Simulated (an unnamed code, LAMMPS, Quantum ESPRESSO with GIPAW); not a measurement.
# From local structure to NMR parameters in Si5Al6H4O21

The model is a hydrous aluminosilicate glass of 36 atoms, Si5Al6H4O21, relaxed by DFT.

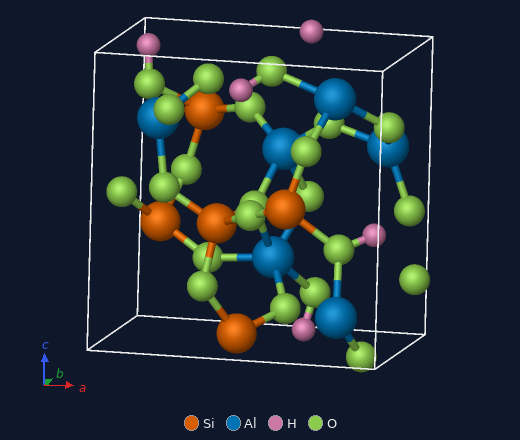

The relaxed model (silicon orange, aluminium blue, hydrogen pink, oxygen green). Bonds to atoms that aren't drawn are left out. Some periodic images of atoms are drawn too.

```csv
atom,surroundings,further,mean bond (Å),bridge angle (°)
Al6,Al[4],"next 2 Al, 3 Si (an anion bridges three) (a shared edge)",1.777,136
Al7,Al[5],"next 2 Al, 4 Si (an anion bridges three) (a shared edge)",1.864,129
Al8,Al[4],"next 2 Al, 3 Si (an anion bridges three)",1.780,130
Al9,Al[4],"next 2 Al, 2 Si",1.771,128
Al10,Al[4],"next 3 Al, 2 Si (an anion bridges three)",1.774,130
Al11,Al[4],"next 3 Al, 2 Si (an anion bridges three)",1.765,136
H12,H on an Al-O-Si bridge,next anion at 1.88 Å,1.000,-
H13,H on an Al-O-Si bridge,next anion at 2.13 Å,0.989,-
H14,H on an Al-O-Al bridge,next anion at 2.46 Å,0.977,-
H15,H on an Al-O-Si bridge,next anion at 2.10 Å,0.992,-
```

Estimate the calculated NMR parameters of the sites listed (PBE; shieldings by GIPAW, field gradients by a separate PAW run).

Reference lines, from the same functional and files: 27Al: δ = (560.1 − σ) / 0.902, zero at aqueous Al3+, fitted to 7 measured sites in Al2O3, Al2PO4(OH)3, Al2SiO5, AlOOH, AlPO4 and Na2Al2B2O7, with a scatter of 4.1 ppm (standard error over the points kept). Those crystals were relaxed in atoms and cell by the unnamed code on the PAW set used for this model (soft_2). The σ that goes into the line is σ_iso plus the shape term of a spherical sample, 7.5 ppm here. No line is used for 1H: its fit to 5 measured sites scatters by 1.0 ppm, over our bar. Of the shifts, some of 27Al (fitted from 12.6 to 70.3 ppm) lie beyond the fitted range, where the error can exceed the scatter.

σ_iso holds no macroscopic shape term. C_Q is for 2H and 27Al.

```csv
atom,σ_iso (ppm),span (ppm),δ_iso (ppm),C_Q (MHz),η_Q
Al6,493.6,126.1,65.4,17.26,0.86
Al7,515.8,105.0,40.7,10.23,0.86
Al8,492.5,23.7,66.6,10.36,0.17
Al9,484.3,115.0,75.7,-16.84,0.63
Al10,487.1,100.4,72.5,-13.43,0.93
Al11,486.9,71.3,72.9,11.32,0.96
H12,15.34,24.9,-,0.209,0.13
H13,16.22,23.3,-,0.234,0.11
H14,19.84,20.2,-,0.273,0.08
H15,15.43,24.7,-,0.226,0.12
```

The shorter a proton's hydrogen bond, the less it is shielded (correlation +0.93 over 4 atoms). Higher coordination shields Al: the mean shift drops by 30 ppm for each further neighbour, judged on single atoms in some classes. Over the 5 sites of class Al[4], δ_iso falls with the mean bond length, by 5.6 ppm for each 0.01 Å (correlation -0.75; few points, so a rough guide). A cell this small, quenched at 50 K/ps, samples local units but gives no reliable shares of them. Strain and the lack of motion tend to raise the couplings of tetrahedral and modifier sites above measured ones. The protons were placed by hand on the quenched network, so some sit on bridging oxygens, where a real glass might have hydrolysed the bridge. In tests on four oxide crystals this set-up gave field gradients 2 to 6 % above those of a second PAW code at oxygen, and 10 % below at Al in corundum. Shieldings of H without the shape term lie 7.5 ppm below those of a spherical sample. Hydrogen's values are less sure: it is a fixed classical nucleus here, and the bulk susceptibility matters on its narrow scale. The k mesh (2×2×2, shifted) is coarse and was not converged for this cell.

Wall times in the study that this comes from, which may hold more runs than are used here (PBE, Al6Si5H4O21, 36 atoms, k-mesh 2×2×2), on shared hosts:

| program | run | cutoff | hardware | wall time |
| --- | --- | --- | --- | --- |
| unnamed code | SCF and fields at the nuclei | 420 eV | 8 threads of Arm Neoverse N1 | 12 s |

Each time is that of one step. Some steps read the files of earlier runs, which need not all be listed here.

[Logs are printed without paths, hosts, clocks, repeated set-up lines and the standing remarks that a program may print on its own settings, such as how far it seeks lower states.]

[Hosts, paths, dates, database ids (printed as entryN), source tags and the programs' standing remarks are cut or masked in the printed files.]

[Where a shifted k mesh is named, it is that of the shielding runs; field gradients and relaxations by the unnamed code can have run on the unshifted mesh.]

[This study's Quantum ESPRESSO runs used a patched development version (8.0dev).]
